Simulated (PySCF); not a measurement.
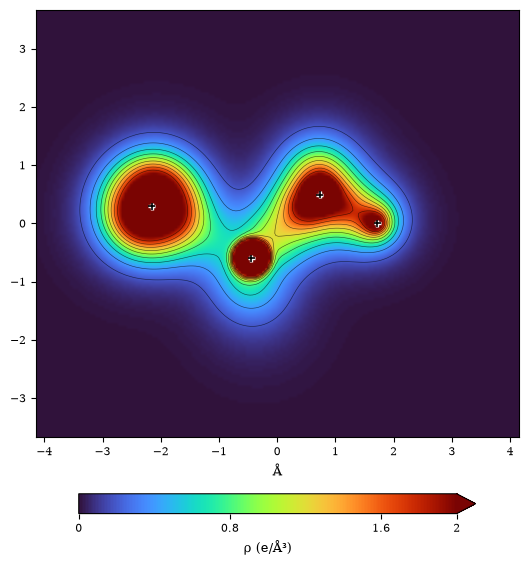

The electron density on a plane through atoms (crosses mark nuclei in the plane).

Theory: PySCF 2.14.0, density-fitted response routines, DFT single point, gas phase, functional wB97X.

Candidates:
A. C$_{3}$H$_{3}$NO (SMILES [CH]1C=[O+]C=N1) (charge +1, doublet)
B. Cl$_{3}$H$_{2}$Si (SMILES Cl[SiH2-](Cl)Cl) (charge −1)
C. CH$_{4}$BCl$_{2}$ (SMILES C[BH-](Cl)Cl) (charge −1)

Which system is this?

Candidate C: CH$_{4}$BCl$_{2}$ on the plane of atoms B2, C1 and H6, which holds C, B, Cl and H. C–B (1.60 Å): ρ at the midpoint is about 1.4 e/Å³. B–Cl (1.93 Å): ρ at the midpoint is about 0.98 e/Å³, with its minimum of 0.67 e/Å³ about 0.6 Å from B.

Timing: 3 timed runs behind this (inputs of 6 to 8 atoms) took 7.3 to 11 s of wall time each, on one thread of various AMD EPYC and Arm Neoverse processors. The hosts were shared with other jobs.
